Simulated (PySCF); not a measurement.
**C₂H₅GaS₂: NMR shifts at several levels of theory**

Aim: compute the NMR shifts of C₂H₅GaS₂ (`C1C[S][GaH][S]1`) at several levels, and see how far they spread and what each costs.

Programs: PySCF 2.14.0, with density-fitted response routines of our own. Each step states its level of theory. These are calculated values for one molecule in the gas phase, unless marked as measured. Atoms count from 0, in the outputs and in this text.

## Step 1: Starting geometry

10 atoms, charge 0, multiplicity 1; geometry from: GFN2-xTB. The atoms were then displaced at random by about 0.01 Å, so the start is not that level's minimum.

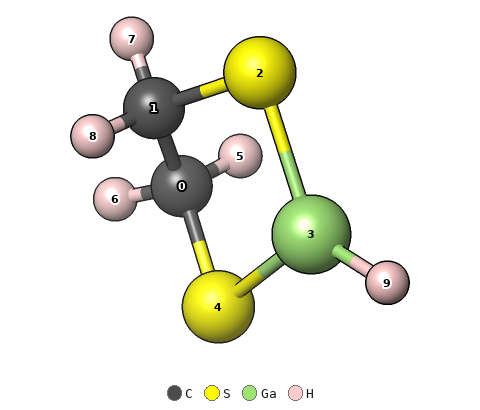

As it starts; carbon dark grey, sulfur yellow, gallium green, hydrogen pink, atoms numbered.

## Step 2: Optimising the geometry at PBE0-D3(BJ)/def2-SVP

What the job is given:

```
{"job": {"xc": "PBE0", "basis": "def2-SVP", "d3": "d3bj", "grid": 1, "shake": 0.01, "kind": "geom"}, "charge": 0, "multiplicity": 1}
C     -0.743740    -0.851990    -0.168930
C     -0.896210     0.682560    -0.243570
S      0.477920     1.507940    -1.151640
Ga     2.024450     0.170420    -0.145680
S      0.696640    -1.415380     0.783970
H     -0.710670    -1.253400    -1.176750
H     -1.621490    -1.239390     0.344300
H     -1.774260     0.953220    -0.804490
H     -0.955760     1.124050     0.779080
H      3.553550     0.301040    -0.090170
```

On the command line:

```bash
$ OMP_NUM_THREADS=1 python probes_run.py task.json out
```

The driver reads the jobs from task.json and runs them one after another.

The program printed:

```text
step   0  E = -2799.35755275  max force = 0.025030
step   1  E = -2799.36111731  max force = 0.005813
step   2  E = -2799.36216067  max force = 0.002252
step   3  E = -2799.36225861  max force = 0.000562
step   4  E = -2799.36228748  max force = 0.000395
step   5  E = -2799.36230390  max force = 0.000557
step   6  E = -2799.36230950  max force = 0.000387
optimisation converged
```

Wall time 69 s (1 thread of Arm Neoverse N1, shared host); peak memory 0.52 GiB.

The steps of the relaxation:

```csv
step,energy from step 0 (eV),largest force component (eV/Å)
0,0.0000,1.2871
1,-0.0970,0.2989
2,-0.1254,0.1158
3,-0.1281,0.0289
4,-0.1288,0.0203
5,-0.1293,0.0286
6,-0.1294,0.0199
```

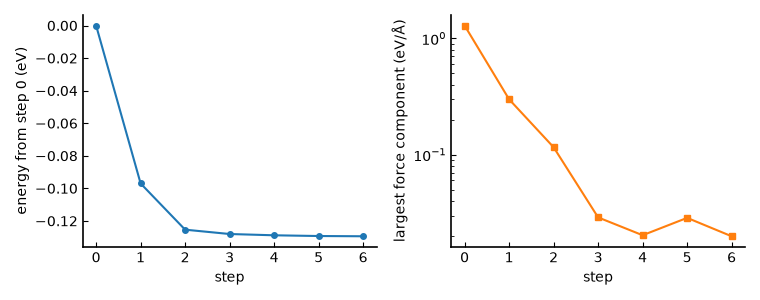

Energy and force, step by step.

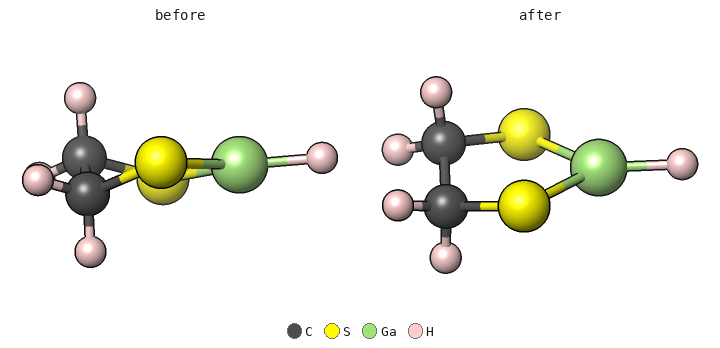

The geometry before (left) and after (right).

Distances of close pairs at the start and the end, largest changes first:

```csv
bond,before (Å),after (Å),change (Å)
S2–Ga3,2.279,2.200,-0.079
Ga3–S4,2.268,2.201,-0.067
C0–C1,1.544,1.516,-0.028
C1–H7,1.077,1.101,+0.025
C0–S4,1.817,1.838,+0.021
C0–H5,1.085,1.101,+0.016
C1–H8,1.115,1.101,-0.015
Ga3–H9,1.536,1.549,+0.013
```

The next job starts from the end point, and lists it.

```csv
at the end point,value
point group (found at 0.08 Å tolerance),C2
"rotational constants (GHz, main isotopes)","2.563, 2.424, 1.290"
dipole moment (D),0.87
```

## Step 3: Nuclear shieldings: HF/pcSseg-2

What the job is given:

```
{"job": {"kind": "nmr", "xc": "HF", "basis": "pcSseg-2", "pop": false}, "charge": 0, "multiplicity": 1}
C     -0.775616    -0.754595    -0.480442
C     -0.875778     0.644211     0.095155
S      0.538329     1.736506    -0.335082
Ga     2.027694     0.125257    -0.173632
S      0.750642    -1.658286     0.000492
H     -0.831758    -0.723972    -1.579898
H     -1.617835    -1.363215    -0.115792
H     -1.774775     1.140918    -0.302572
H     -0.965027     0.606837     1.191746
H      3.573575     0.226140    -0.174992
```

With the program's defaults for keys left out, this is: GIAO HF/pcSseg-2 NMR shielding, non-relativistic, gas phase.

The program printed:

```text
final grid: 86064 points
cycle   1  E = -2796.9961649707  dE =  1.904e-01  |g| = 7.346e-01  |ddm| = 2.362e+00
cycle   2  E = -2797.0656136854  dE = -6.945e-02  |g| = 5.744e-01  |ddm| = 7.225e-01
cycle   3  E = -2797.0980153591  dE = -3.240e-02  |g| = 7.522e-02  |ddm| = 2.657e-01
cycle   4  E = -2797.0999522406  dE = -1.937e-03  |g| = 2.918e-02  |ddm| = 1.151e-01
cycle   5  E = -2797.1002450385  dE = -2.928e-04  |g| = 9.141e-03  |ddm| = 3.852e-02
cycle   6  E = -2797.1002884444  dE = -4.341e-05  |g| = 2.605e-03  |ddm| = 1.909e-02
cycle   7  E = -2797.1002931703  dE = -4.726e-06  |g| = 1.107e-03  |ddm| = 6.276e-03
cycle   8  E = -2797.1002938815  dE = -7.112e-07  |g| = 2.392e-04  |ddm| = 2.543e-03
cycle   9  E = -2797.1002939307  dE = -4.919e-08  |g| = 4.995e-05  |ddm| = 6.814e-04
cycle  10  E = -2797.1002939328  dE = -2.132e-09  |g| = 1.251e-05  |ddm| = 1.361e-04
cycle  11  E = -2797.1002939330  dE = -1.410e-10  |g| = 4.429e-06  |ddm| = 3.264e-05
converged SCF energy = -2797.1002939330

GIAO shielding tensors (ppm)
atom      isotropic    diamagn.    paramagn.     s11        s22        s33       span
  0 C      157.193     238.104     -80.910    130.897    163.304    177.379     46.482
  1 C      157.351     238.758     -81.406    131.360    163.483    177.211     45.852
  2 S      633.115    1055.863    -422.747    576.732    585.772    736.842    160.110
  3 Ga    1412.819    2642.317   -1229.498   1336.071   1415.211   1487.174    151.103
  4 S      636.186    1055.889    -419.703    580.668    588.014    739.877    159.209
  5 H       29.342      29.451      -0.109     23.079     27.248     37.700     14.621
  6 H       28.790      28.808      -0.018     21.729     27.166     37.475     15.746
  7 H       28.785      28.788      -0.003     21.744     27.163     37.448     15.704
  8 H       29.331      29.975      -0.644     23.051     27.240     37.702     14.651
  9 H       26.035      28.793      -2.758     19.541     20.100     38.465     18.924
```

It took 46 s on 1 thread of Arm Neoverse N1, shared host; peak memory 1.1 GiB.

The references, computed at this level on geometries of the same kind, shield at (ppm): 1H TMS 31.68, 13C TMS 191.5, 33S CS2 522, 71Ga GaH4- 1831. Their shielding less the atom's gives the shift. The references are single molecules in the gas phase. Shifts against hydride references such as AlH4− lie on their own scale. Atoms listed in one row are averaged.

```csv
atoms,environment,σ (ppm),δ (ppm)
"C0, C1",sp3 CH2 bonded to S,157.3,34.2
H9,"hydrogen on a Ga bonded to 2 S, in a 5-membered ring",26.04,5.65
"H5, H6, H7, H8",hydrogen on an sp3 CH2 bonded to S,29.06,2.62
"S2, S4","sulfur bonded to C, Ga, in a 5-membered ring",635,-112
Ga3,"Ga bonded to 2 S, H, in a 5-membered ring",1413,418
```

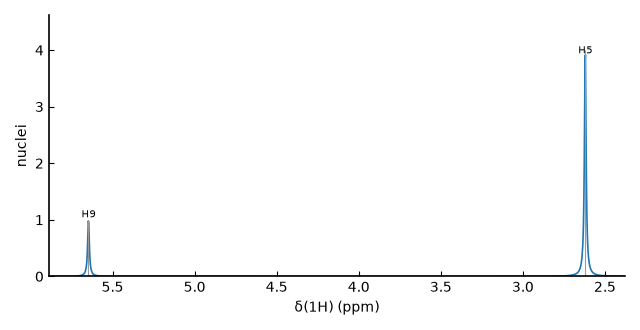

1H lines at the computed shifts, without couplings. Lines are broadened to a width of 0.01 ppm (Lorentzian).

Ring of atoms C0, C1, S2, Ga3, S4: NICS(0) -7.7, NICS(1) -4.2, NICS(1)zz -1.4 ppm (means of both faces). The ring holds saturated atoms, so no π current runs round it: these values come from its σ bonds, any local π bonds and neighbouring rings, and say nothing of aromaticity.

## Step 4: Nuclear shieldings: LDA/pcSseg-2

Same as in step 3 but for these lines:

```diff
@@ -1,2 +1,2 @@
-{"job": {"kind": "nmr", "xc": "HF", "basis": "pcSseg-2", "pop": false}, "charge": 0, "multiplicity": 1}
+{"job": {"kind": "nmr", "xc": "LDA", "basis": "pcSseg-2", "pop": false}, "charge": 0, "multiplicity": 1}
 C     -0.775616    -0.754595    -0.480442
```

Level: GIAO LDA/pcSseg-2 NMR shielding, non-relativistic, gas phase.

The program printed:

```text
coarse grid: 42768 points
cycle   1  E = -2794.0012127520  dE = -9.217e-02  |g| = 1.646e+00  |ddm| = 2.573e+00
cycle   2  E = -2793.3678870834  dE =  6.333e-01  |g| = 2.869e+00  |ddm| = 1.709e+00
cycle   3  E = -2794.1525162023  dE = -7.846e-01  |g| = 3.462e-01  |ddm| = 1.566e+00
cycle   4  E = -2794.1805886111  dE = -2.807e-02  |g| = 1.838e-01  |ddm| = 6.818e-01
cycle   5  E = -2794.1914325312  dE = -1.084e-02  |g| = 3.564e-02  |ddm| = 2.378e-01
cycle   6  E = -2794.1916332985  dE = -2.008e-04  |g| = 1.782e-02  |ddm| = 3.470e-02
cycle   7  E = -2794.1917141505  dE = -8.085e-05  |g| = 3.248e-03  |ddm| = 1.907e-02
cycle   8  E = -2794.1917169904  dE = -2.840e-06  |g| = 5.564e-04  |ddm| = 4.819e-03
final grid: 86064 points
cycle   9  E = -2794.1917319089  dE = -9.025e-08  |g| = 7.234e-04  |ddm| = 2.921e-03
cycle  10  E = -2794.1917317236  dE =  1.853e-07  |g| = 1.185e-03  |ddm| = 1.784e-03
cycle  11  E = -2794.1917320115  dE = -2.879e-07  |g| = 2.012e-04  |ddm| = 1.210e-03
cycle  12  E = -2794.1917320225  dE = -1.099e-08  |g| = 6.290e-05  |ddm| = 2.771e-04
cycle  13  E = -2794.1917320234  dE = -9.086e-10  |g| = 6.841e-06  |ddm| = 6.802e-05
converged SCF energy = -2794.1917320234

GIAO shielding tensors (ppm)
atom      isotropic    diamagn.    paramagn.     s11        s22        s33       span
  0 C      135.262     242.793    -107.531     95.992    146.908    162.886     66.895
  1 C      135.476     243.494    -108.018     96.773    147.104    162.550     65.776
  2 S      430.408    1056.132    -625.724    276.358    452.085    562.780    286.422
  3 Ga    1038.488    2642.169   -1603.681    937.530   1050.781   1127.153    189.623
  4 S      435.164    1056.118    -620.954    281.059    462.486    561.946    280.887
  5 H       27.937      29.063      -1.126     21.393     26.204     36.216     14.823
  6 H       27.114      28.885      -1.771     20.324     26.099     34.919     14.594
  7 H       27.104      28.976      -1.872     20.358     26.094     34.859     14.501
  8 H       27.941      29.356      -1.415     21.390     26.211     36.222     14.831
  9 H       23.388      27.416      -4.028     16.893     18.010     35.261     18.368
```

Run time: 70 s. Hardware: 1 thread of Arm Neoverse N1, shared host; peak memory 0.98 GiB.

This run: δ C0 44.9, S2 51, Ga3 622, H9 7.38, H5 3.25 ppm (means over like atoms).

## Step 5: Shielding tensors: PBE/pcSseg-2

Same as in step 4 but for these lines:

```diff
@@ -1,2 +1,2 @@
-{"job": {"kind": "nmr", "xc": "LDA", "basis": "pcSseg-2", "pop": false}, "charge": 0, "multiplicity": 1}
+{"job": {"kind": "nmr", "xc": "PBE", "basis": "pcSseg-2", "pop": false}, "charge": 0, "multiplicity": 1}
 C     -0.775616    -0.754595    -0.480442
```

Level: GIAO PBE/pcSseg-2 NMR shielding, non-relativistic, gas phase.

The program printed:

```text
coarse grid: 42768 points
cycle   1  E = -2799.7367852057  dE = -8.996e-02  |g| = 1.534e+00  |ddm| = 2.514e+00
cycle   2  E = -2799.1810963572  dE =  5.557e-01  |g| = 2.676e+00  |ddm| = 1.670e+00
cycle   3  E = -2799.8817086512  dE = -7.006e-01  |g| = 2.948e-01  |ddm| = 1.471e+00
cycle   4  E = -2799.9013516973  dE = -1.964e-02  |g| = 1.660e-01  |ddm| = 6.034e-01
cycle   5  E = -2799.9102074421  dE = -8.856e-03  |g| = 3.300e-02  |ddm| = 2.147e-01
cycle   6  E = -2799.9104126062  dE = -2.052e-04  |g| = 1.426e-02  |ddm| = 3.236e-02
cycle   7  E = -2799.9104642586  dE = -5.165e-05  |g| = 2.768e-03  |ddm| = 1.553e-02
cycle   8  E = -2799.9104663529  dE = -2.094e-06  |g| = 4.547e-04  |ddm| = 3.981e-03
final grid: 86064 points
cycle   9  E = -2799.9105020359  dE = -1.236e-07  |g| = 6.670e-04  |ddm| = 3.218e-03
cycle  10  E = -2799.9105019367  dE =  9.914e-08  |g| = 1.162e-03  |ddm| = 1.289e-03
cycle  11  E = -2799.9105021068  dE = -1.701e-07  |g| = 1.284e-04  |ddm| = 7.211e-04
cycle  12  E = -2799.9105021097  dE = -2.836e-09  |g| = 3.015e-05  |ddm| = 1.166e-04
cycle  13  E = -2799.9105021099  dE = -2.237e-10  |g| = 7.002e-06  |ddm| = 3.813e-05
converged SCF energy = -2799.9105021099

GIAO shielding tensors (ppm)
atom      isotropic    diamagn.    paramagn.     s11        s22        s33       span
  0 C      134.846     242.119    -107.273     97.509    146.612    160.418     62.910
  1 C      135.043     242.814    -107.771     98.229    146.800    160.100     61.871
  2 S      470.634    1056.384    -585.749    346.220    476.630    589.053    242.833
  3 Ga    1119.359    2642.575   -1523.217   1038.899   1142.015   1177.162    138.263
  4 S      474.914    1056.396    -581.483    349.977    485.523    589.241    239.263
  5 H       28.398      29.300      -0.902     21.996     26.647     36.551     14.555
  6 H       27.595      28.923      -1.328     20.911     26.579     35.295     14.384
  7 H       27.587      28.961      -1.374     20.943     26.575     35.242     14.299
  8 H       28.399      29.766      -1.366     21.990     26.656     36.552     14.562
  9 H       24.248      28.347      -4.099     17.747     18.862     36.136     18.388
```

It took 80 s on 1 thread of Arm Neoverse N1, shared host; peak memory 1.1 GiB.

In short: δ C0 44.4, S2 25, Ga3 558, H9 6.93, H5 3.18 ppm (means over like atoms).

## Step 6: Shielding tensors: BLYP/pcSseg-2

Same as in step 5 but for these lines:

```diff
@@ -1,2 +1,2 @@
-{"job": {"kind": "nmr", "xc": "PBE", "basis": "pcSseg-2", "pop": false}, "charge": 0, "multiplicity": 1}
+{"job": {"kind": "nmr", "xc": "BLYP", "basis": "pcSseg-2", "pop": false}, "charge": 0, "multiplicity": 1}
 C     -0.775616    -0.754595    -0.480442
```

Level: GIAO BLYP/pcSseg-2 NMR shielding, non-relativistic, gas phase.

The program printed:

```text
coarse grid: 42768 points
cycle   1  E = -2800.4864008199  dE = -7.692e-02  |g| = 1.570e+00  |ddm| = 2.490e+00
cycle   2  E = -2799.8408793921  dE =  6.455e-01  |g| = 2.800e+00  |ddm| = 1.786e+00
cycle   3  E = -2800.6393964012  dE = -7.985e-01  |g| = 3.157e-01  |ddm| = 1.598e+00
cycle   4  E = -2800.6640351201  dE = -2.464e-02  |g| = 1.728e-01  |ddm| = 6.433e-01
cycle   5  E = -2800.6735799601  dE = -9.545e-03  |g| = 3.626e-02  |ddm| = 2.185e-01
cycle   6  E = -2800.6738306549  dE = -2.507e-04  |g| = 1.538e-02  |ddm| = 3.524e-02
cycle   7  E = -2800.6738896540  dE = -5.900e-05  |g| = 3.151e-03  |ddm| = 1.640e-02
cycle   8  E = -2800.6738923244  dE = -2.670e-06  |g| = 4.684e-04  |ddm| = 4.491e-03
final grid: 86064 points
cycle   9  E = -2800.6739072429  dE = -1.439e-07  |g| = 6.031e-04  |ddm| = 3.066e-03
cycle  10  E = -2800.6739071484  dE =  9.446e-08  |g| = 1.098e-03  |ddm| = 1.274e-03
cycle  11  E = -2800.6739072985  dE = -1.501e-07  |g| = 1.460e-04  |ddm| = 7.472e-04
cycle  12  E = -2800.6739073029  dE = -4.339e-09  |g| = 3.211e-05  |ddm| = 1.649e-04
cycle  13  E = -2800.6739073031  dE = -2.947e-10  |g| = 8.650e-06  |ddm| = 4.492e-05
converged SCF energy = -2800.6739073031

GIAO shielding tensors (ppm)
atom      isotropic    diamagn.    paramagn.     s11        s22        s33       span
  0 C      129.191     239.771    -110.580     92.116    140.947    154.509     62.393
  1 C      129.383     240.485    -111.102     92.818    141.123    154.209     61.391
  2 S      438.787    1056.762    -617.975    307.036    443.098    566.226    259.190
  3 Ga    1092.245    2642.108   -1549.863   1014.033   1098.114   1164.587    150.554
  4 S      443.179    1056.772    -613.593    311.079    451.885    566.572    255.494
  5 H       28.625      29.622      -0.997     22.328     26.977     36.571     14.243
  6 H       27.804      29.400      -1.595     21.324     26.901     35.188     13.864
  7 H       27.796      29.452      -1.656     21.354     26.896     35.137     13.783
  8 H       28.625      30.030      -1.405     22.323     26.986     36.566     14.243
  9 H       24.397      28.353      -3.956     17.882     19.107     36.201     18.319
```

Wall time 80 s (1 thread of Arm Neoverse N1, shared host); peak memory 1.1 GiB.

Key values: δ C0 45.7, S2 47, Ga3 568, H9 6.98, H5 3.16 ppm (means over like atoms).

## Step 7: Nuclear shieldings: BP86/pcSseg-2

Same as in step 6 but for these lines:

```diff
@@ -1,2 +1,2 @@
-{"job": {"kind": "nmr", "xc": "BLYP", "basis": "pcSseg-2", "pop": false}, "charge": 0, "multiplicity": 1}
+{"job": {"kind": "nmr", "xc": "BP86", "basis": "pcSseg-2", "pop": false}, "charge": 0, "multiplicity": 1}
 C     -0.775616    -0.754595    -0.480442
```

With the program's defaults for keys left out, this is: GIAO BP86/pcSseg-2 NMR shielding, non-relativistic, gas phase.

The program printed:

```text
coarse grid: 42768 points
cycle   1  E = -2800.8275972263  dE = -8.548e-02  |g| = 1.530e+00  |ddm| = 2.500e+00
cycle   2  E = -2800.2657193311  dE =  5.619e-01  |g| = 2.684e+00  |ddm| = 1.665e+00
cycle   3  E = -2800.9709953355  dE = -7.053e-01  |g| = 2.969e-01  |ddm| = 1.479e+00
cycle   4  E = -2800.9914275472  dE = -2.043e-02  |g| = 1.648e-01  |ddm| = 6.021e-01
cycle   5  E = -2801.0002220742  dE = -8.795e-03  |g| = 3.129e-02  |ddm| = 2.126e-01
cycle   6  E = -2801.0003986372  dE = -1.766e-04  |g| = 1.443e-02  |ddm| = 3.049e-02
cycle   7  E = -2801.0004504743  dE = -5.184e-05  |g| = 2.855e-03  |ddm| = 1.529e-02
cycle   8  E = -2801.0004526895  dE = -2.215e-06  |g| = 4.410e-04  |ddm| = 4.110e-03
final grid: 86064 points
cycle   9  E = -2801.0004738857  dE = -1.331e-07  |g| = 6.175e-04  |ddm| = 2.985e-03
cycle  10  E = -2801.0004738045  dE =  8.122e-08  |g| = 1.093e-03  |ddm| = 1.154e-03
cycle  11  E = -2801.0004739428  dE = -1.383e-07  |g| = 1.280e-04  |ddm| = 6.491e-04
cycle  12  E = -2801.0004739458  dE = -3.015e-09  |g| = 3.084e-05  |ddm| = 1.307e-04
cycle  13  E = -2801.0004739461  dE = -2.592e-10  |g| = 7.475e-06  |ddm| = 4.158e-05
converged SCF energy = -2801.0004739461

GIAO shielding tensors (ppm)
atom      isotropic    diamagn.    paramagn.     s11        s22        s33       span
  0 C      134.461     242.187    -107.726     97.121    146.313    159.949     62.828
  1 C      134.658     242.890    -108.232     97.835    146.502    159.638     61.804
  2 S      461.859    1056.547    -594.688    331.495    471.380    582.702    251.206
  3 Ga    1101.332    2642.689   -1541.357   1018.900   1117.319   1167.777    148.878
  4 S      466.185    1056.555    -590.371    335.366    480.499    582.688    247.322
  5 H       28.467      29.371      -0.904     22.119     26.727     36.556     14.437
  6 H       27.665      29.051      -1.387     21.027     26.663     35.305     14.278
  7 H       27.656      29.094      -1.437     21.058     26.658     35.253     14.194
  8 H       28.468      29.822      -1.354     22.112     26.735     36.557     14.444
  9 H       24.201      28.231      -4.029     17.696     18.851     36.058     18.362
```

Wall time 80 s (1 thread of Arm Neoverse N1, shared host); peak memory 1.1 GiB.

This run: δ C0 44.6, S2 31, Ga3 563, H9 7.03, H5 3.17 ppm (means over like atoms).

## Step 8: Shielding tensors: OPBE/pcSseg-2

Same as in step 7 but for these lines:

```diff
@@ -1,2 +1,2 @@
-{"job": {"kind": "nmr", "xc": "BP86", "basis": "pcSseg-2", "pop": false}, "charge": 0, "multiplicity": 1}
+{"job": {"kind": "nmr", "xc": "OPBE", "basis": "pcSseg-2", "pop": false}, "charge": 0, "multiplicity": 1}
 C     -0.775616    -0.754595    -0.480442
```

With the program's defaults for keys left out, this is: GIAO OPBE/pcSseg-2 NMR shielding, non-relativistic, gas phase.

The program printed:

```text
coarse grid: 42768 points
cycle   1  E = -2800.9905985063  dE = -1.581e-01  |g| = 1.140e+00  |ddm| = 2.561e+00
cycle   2  E = -2800.6908627787  dE =  2.997e-01  |g| = 1.916e+00  |ddm| = 1.439e+00
cycle   3  E = -2801.0874882656  dE = -3.966e-01  |g| = 2.181e-01  |ddm| = 1.130e+00
cycle   4  E = -2801.0960065019  dE = -8.518e-03  |g| = 1.211e-01  |ddm| = 4.344e-01
cycle   5  E = -2801.1006472269  dE = -4.641e-03  |g| = 2.302e-02  |ddm| = 1.687e-01
cycle   6  E = -2801.1007541300  dE = -1.069e-04  |g| = 9.865e-03  |ddm| = 2.250e-02
cycle   7  E = -2801.1007781262  dE = -2.400e-05  |g| = 2.443e-03  |ddm| = 1.135e-02
cycle   8  E = -2801.1007796914  dE = -1.565e-06  |g| = 4.468e-04  |ddm| = 3.289e-03
final grid: 86064 points
cycle   9  E = -2801.1008457339  dE = -1.705e-07  |g| = 6.809e-04  |ddm| = 4.087e-03
cycle  10  E = -2801.1008456331  dE =  1.008e-07  |g| = 1.111e-03  |ddm| = 1.442e-03
cycle  11  E = -2801.1008458164  dE = -1.834e-07  |g| = 1.245e-04  |ddm| = 8.268e-04
cycle  12  E = -2801.1008458186  dE = -2.183e-09  |g| = 2.237e-05  |ddm| = 8.858e-05
cycle  13  E = -2801.1008458187  dE = -9.550e-11  |g| = 6.507e-06  |ddm| = 2.900e-05
converged SCF energy = -2801.1008458187

GIAO shielding tensors (ppm)
atom      isotropic    diamagn.    paramagn.     s11        s22        s33       span
  0 C      141.866     244.630    -102.764    105.885    154.569    165.144     59.259
  1 C      142.047     245.210    -103.164    106.564    154.726    164.849     58.285
  2 S      537.571    1056.692    -519.122    448.849    532.322    631.541    182.692
  3 Ga    1202.770    2644.568   -1441.797   1132.616   1215.571   1260.124    127.507
  4 S      541.182    1056.743    -515.561    451.156    539.974    632.416    181.260
  5 H       28.393      28.942      -0.549     22.012     26.508     36.660     14.648
  6 H       27.684      28.190      -0.506     20.847     26.499     35.706     14.858
  7 H       27.679      28.145      -0.466     20.880     26.497     35.659     14.779
  8 H       28.393      29.642      -1.248     22.000     26.514     36.665     14.665
  9 H       24.708      28.998      -4.290     18.239     19.160     36.725     18.485
```

Run time: 80 s. Hardware: 1 thread of Arm Neoverse N1, shared host; peak memory 1.1 GiB.

This run: δ C0 42.5, S2 -22, Ga3 492, H9 6.49, H5 3.16 ppm (means over like atoms).

[end of part 1 of 2]
